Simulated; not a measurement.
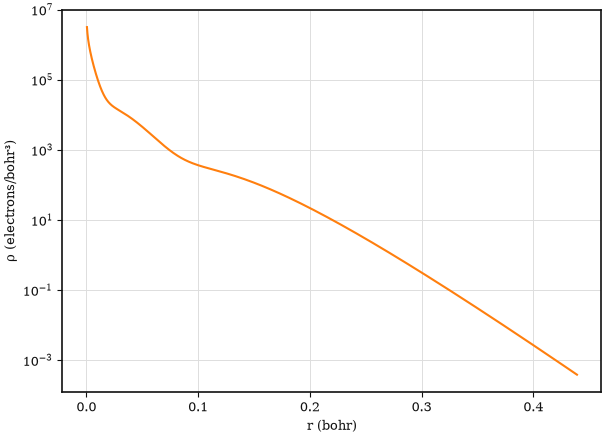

System: the Am⁸¹⁺ ion, configuration [Ne] 3s2 3p2 (high spin). Theory: scalar-relativistic Kohn-Sham, r2SCAN, spin-polarised, spherical densities, finite nucleus (computed with the in-house radial solver).

```
Z 95
configuration [Ne] 3s2 3p2
relativity scalar-relativistic
functional r2scan,r2scan
spin polarised
nucleus finite rms 5.9048 fm
c 137.035999084
```

The plot shows the electron density ρ(r) on a logarithmic scale.

### What does the plot show?

The density falls from 3.2×10⁶ electrons/bohr³ at the inner end (r = 0.00053 bohr) to 0.001 at r = 0.420 bohr, a common measure of the size of an atom or ion. The steps in the slope mark the shells; the radial density has its minima at 0.018 bohr.

Time and hardware: the run behind this needed 0.13 s (wall time) on one thread (processor not recorded).
